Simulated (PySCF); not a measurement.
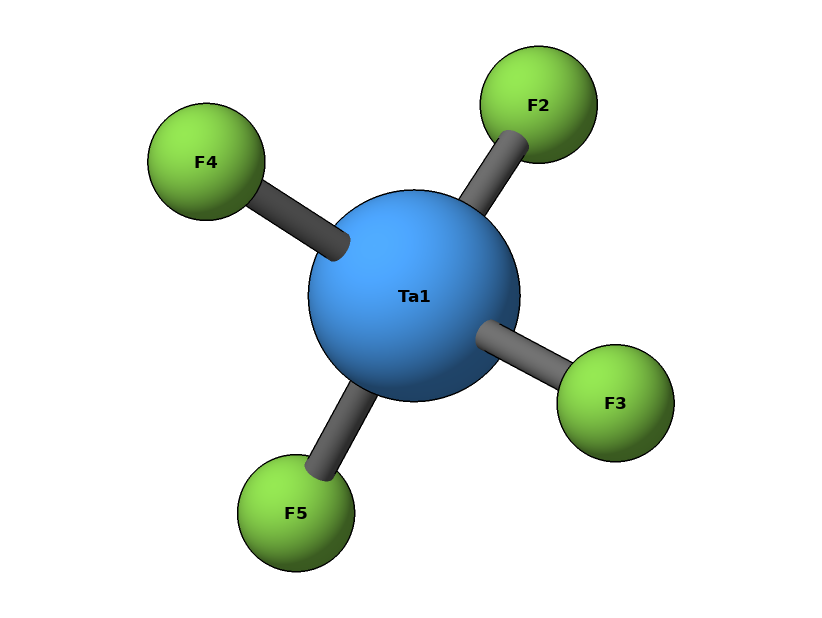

The questions are on Mulliken charges. The species has charge +1 and is a spin singlet. Computed geometry: PBE0/def2-SVP with core potentials optimisation. Level of theory: RKS-based PBE0, Ta def2-SVP with ECP60, F def2-SVP; scalar-relativistic core potentials; density fitting (PySCF 2.14.0).

Give the Mulliken charges atom by atom.

```tsv
atom	value (e)
Ta1	1.77
F2	−0.19
F3	−0.19
F4	−0.19
F5	−0.19
```

Mulliken values depend strongly on the basis set and can even reverse the polarity of a bond. The search tried a few shapes and spins; others may lie lower.

Timing: the PySCF run behind this (5 atoms in its input) took 28 s of wall time on 2 threads of Intel Xeon Platinum 8488C (Sapphire Rapids). The host was shared with other jobs.
